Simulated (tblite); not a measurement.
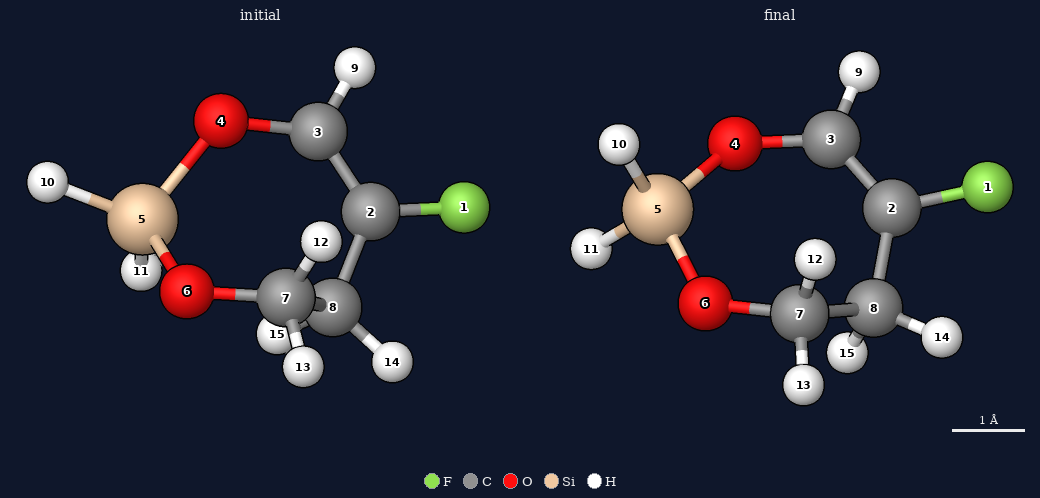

The structure of C4H7FO2Si before (left) and after (right) a relaxation, at one scale.

Style: ball-and-stick. Shown at a tilt.

Theory: GFN2-xTB geometry optimisation, gas phase (tblite). 

Question: Describe what moved and what it gained.

Answer: H10 moves most after the best rigid fit: 1.09 Å. Largest moves by element: H 1.09 Å, O 0.67 Å, F 0.44 Å, C 0.31 Å, Si 0.15 Å. Some distances before and after: O4–Si5 1.768 → 1.638 Å, Si5–O6 1.706 → 1.622 Å, C3–O4 1.404 → 1.340 Å, C7–H13 1.122 → 1.095 Å. Bond angles that change, for instance: Si5–O6–C7 114.9° → 127.5°, C3–O4–Si5 123.2° → 133.3°, O6–Si5–H11 110.3° → 103.9°. Among other motions, torsion angles change about O4–Si5 by about 75°, Si5–O6 by about 65°, C3–O4 by about 35°. The energy falls by 0.757 eV in 94 geometry steps.

Cost: the GFN2-xTB geometry optimisation behind this (15 atoms in its input) needed 1 s of wall time on one thread of Arm Neoverse N1, with a peak memory of 0.18 GiB. The host was shared with other jobs, which can slow a run.
